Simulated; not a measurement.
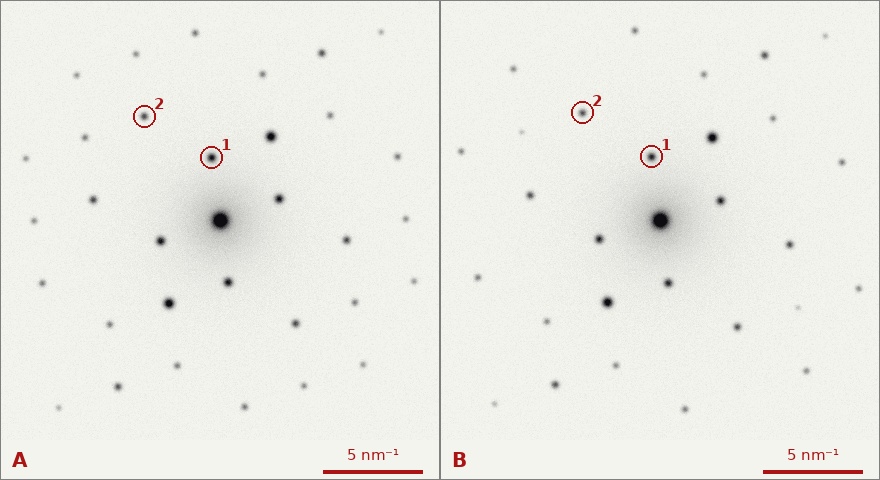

Kinematic electron diffraction patterns (120 kV, B = 0.5 Å², same scale) along [111] of the run's own cell, for the start and the end of one relaxation of CaTi2P2 with the program, DFT, PAW plane waves, r2scan. k mesh 6×6×4. The start is a generated model structure, and the relaxation ends in the nearest stationary point of its symmetry, not necessarily the ground state. Spot 1 is -1 0 1 and spot 2 is -2 -1 3 in both.

Start structure:

```
Ti Ca P
1.0
     2.01044    3.48218    0.00000
    -2.01044    3.48218    0.00000
     0.00000    0.00000    6.60996
Ti Ca P
2 1 2
Direct
  0.33330 0.33340 0.63690
  0.66670 0.66660 0.36310
  0.00000 0.00000 0.00000
  0.33330 0.33340 0.24050
  0.66670 0.66660 0.75950
```

### Which pattern belongs to the start structure, and which to the relaxed one?

B is the start: its cell gives d(1) = 3.081 Å, d(2) = 1.485 Å and an angle of 28.3°. A is the relaxed structure, with d(1) = 3.121 Å (+1.3 %), d(2) = 1.529 Å (+3.0 %) and 28.6°.

### Name reflections whose intensity changes strongly on relaxation.

1 3 -4 comes into sight.

### Summarise the relaxation behind the change.

The volume changed by +6.8 % to 19.77 Å³ an atom; with the mean shift removed, the atoms moved by up to 0.15 Å relative to the cell; the space group stayed P-3m1 (No. 164); the free energy fell by 71 meV an atom. Relaxed cell: a = 4.014 Å, b = 4.014 Å, c = 7.085 Å, α = 90.00°, β = 90.00°, γ = 60.00°.

Time and hardware: the run behind this (5 atoms in its input) took 70 s (wall time) on 2 threads of Arm Neoverse V1, with a peak memory of 0.63 GiB. Launch command: `dft run input.yaml --threads 2 --pin off --max-ram 2560MiB --backend cpu --events-out ev --progress --plain --runs-dir out`. The host was shared with other jobs. The program was a development build.
